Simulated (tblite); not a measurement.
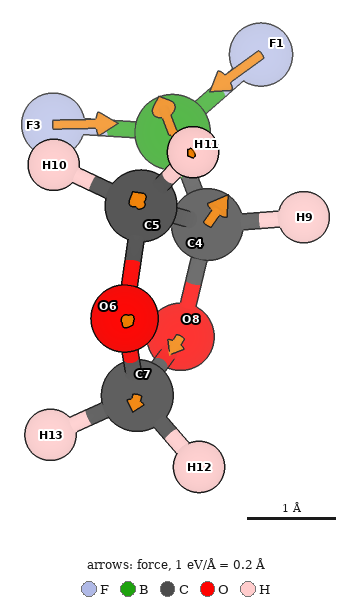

Starting geometry of C$_{3}$H$_{5}$BF$_{2}$O$_{2}$ with the computed forces as orange arrows. The picture is a ball-and-stick view, seen from a free direction.

All numbers below come from GFN2-xTB geometry optimisation, gas phase in tblite. 

**What follows when this structure is relaxed?**

It isn't relaxed: the largest force vector, on F atoms, is 3.91 eV/Å. The final displacements have little in common with the starting forces (cosine between the two patterns 0.27). The largest move after the best rigid fit is that of an F atom, 1.10 Å. Largest moves by element: F 1.10 Å, H 0.81 Å, O 0.59 Å, B 0.28 Å, C 0.23 Å. Near-neighbour distances that change, for instance: B–F 1.456 → 1.316 Å, C–C 1.517 → 1.568 Å, C–O 1.378 → 1.428 Å, C–H 1.119 → 1.095 Å. Bond angles that change, for instance: O–C–O 111.6° → 106.3°, F–B–F 118.9° → 114.6°, B–C–O 110.1° → 113.8°. Among other motions, torsion angles change about C–O by about 45°, C–O by about 45°, B–C by about 45°. After 99 geometry steps the energy has fallen by 0.862 eV.

Run time: the GFN2-xTB geometry optimisation behind this (13 atoms in its input) took 0.82 s of wall time on one thread of Arm Neoverse N1, with a peak memory of 0.18 GiB. The host was shared with other jobs, which can slow a run.
